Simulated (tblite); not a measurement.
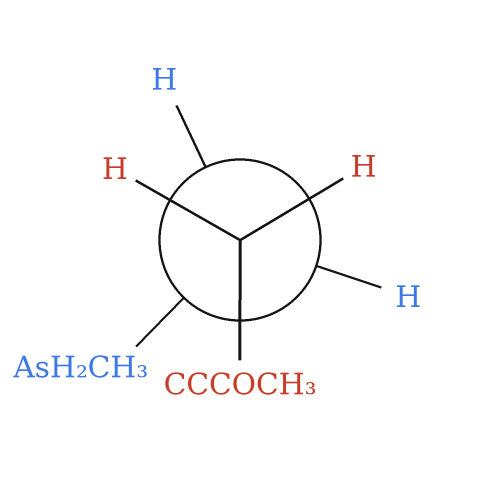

A Newman projection along the C–B bond, carbon in front; angles are drawn as computed, but eclipsed bonds slightly apart. The computed structure is the end point of a GFN2-xTB optimisation. A GFN2-xTB frequency run at this geometry shows a minimum.

**Which molecule is it?**

C6H12AsBO, C[AsH2+][BH2-]CC#CC(C)=O

**What is the torsion angle from the front CCCOCH3 to the back AsH2CH3? The sign is positive where the front bond must turn clockwise to cover the back bond.**

44°, synclinal (gauche).

The GFN2-xTB harmonic vibrations run behind this (21 atoms in its input) took 1 s of wall time on one thread of Arm Neoverse V1, with a peak memory of 0.17 GiB. The host was shared with other jobs.
